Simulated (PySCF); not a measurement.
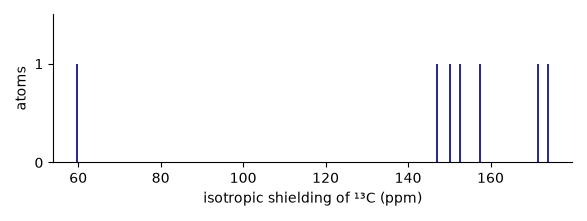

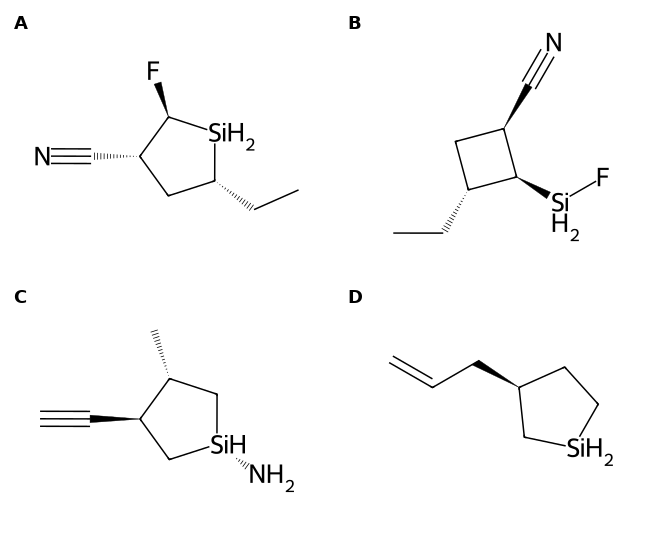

The sticks are computed shieldings of one of the molecules, for one fixed geometry (GFN2-xTB) with near-equal lines merged to their mean. Low shielding means a high chemical shift. Method: GIAO PBE0/pcSseg-1 NMR shielding, non-relativistic, gas phase (PySCF 2.14.0).

> Which molecule gives this pattern?

B, `CC[C@@H]1C[C@@H](C#N)[C@H]1[SiH2]F`. Its 7 C atoms give lines at 59.6, 147.0, 150.2, 152.6, 157.5, 171.6, 174.0 ppm.

The geometry is semi-empirical. Around Si such bond lengths and angles can be off by a tenth of an ångström or more and by several degrees, and values that hang on the shape move with them.

Time and hardware: 4 timed runs behind this (PBE0/pcSseg-1 NMR shielding; inputs of 22 atoms) took 41 to 56 s of wall time each, on one thread of Arm Neoverse V2. The hosts were shared with other jobs, which can slow a run.
